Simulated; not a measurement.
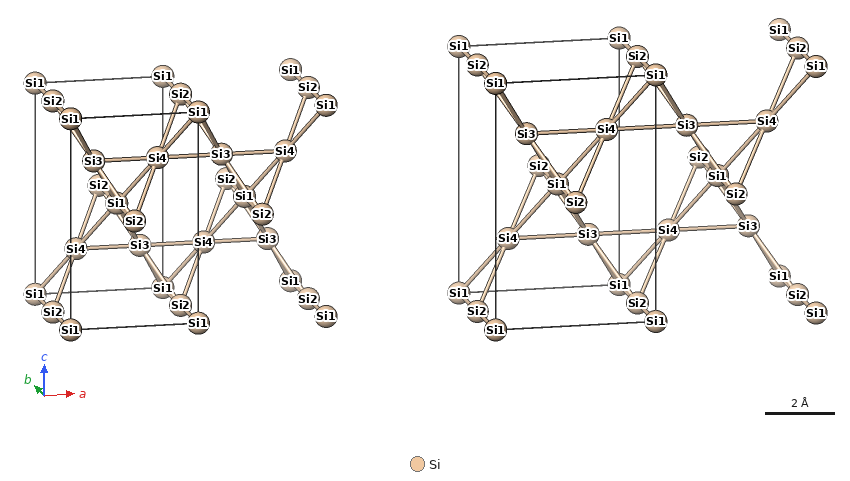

Two geometries of crystalline Si (a generated structure, set up in Imma) (coarse preliminary run), drawn at one scale. One is the start of a relaxation, the other its converged end. Style: ball-and-stick. Shown: the conventional cell (2 times the calculation's cell), repeated 2 × 1 × 1 with one cell outlined, slightly off an axis. Lengths and directions refer to the drawn axes.

Method: DFT PBE, scalar-relativistic, plane waves, PAW. Set-up: plane-wave cutoff 420 eV; k-point mesh 6 × 6 × 6; occupations gaussian; smearing width 0.1 eV; no spin polarisation; cell and atoms relaxed; force threshold 0.04 eV/Å; at most 70 steps.

> Which one is relaxed?

The right one is the relaxed one. After 6 accepted moves (8 points after the start) the energy has fallen by 5.737 eV per cell of the calculation. All forces vanish by symmetry, so only the cell relaxes. Pressure: 75.29 GPa at the start and 0.00 GPa at the end. The SCF was repeated twice at an unchanged geometry on a basis and grid sized afresh for the cell, which shifted the energy by 51.9 meV per cell of the calculation at most. The atoms keep their places relative to the cell (all moves are under 0.005 Å). The drawn cell changes as follows: a 3.841 → 4.817 Å (+25.4 %), b 4.660 → 4.823 Å (+3.5 %), c 6.360 → 7.425 Å (+16.8 %); the volume changes by +51.6 %. Near-neighbour distances that change, for instance: Si3–Si4 1.920 → 2.409 Å, Si1–Si3 2.193 → 2.520 Å, Si1–Si2 2.330 → 2.412 Å. Bond angles that change, for instance: Si1–Si3–Si2 115.8° → 122.8°, Si1–Si3–Si2 64.2° → 57.2°, Si3–Si1–Si4 128.1° → 122.9°. The space group (tolerance 0.01 Å) goes from Imma (No. 74) to I4_1/amd (No. 141). The run took 28 s on 1 thread of Arm Neoverse V1 (shared host), peak memory 0.36 GiB.
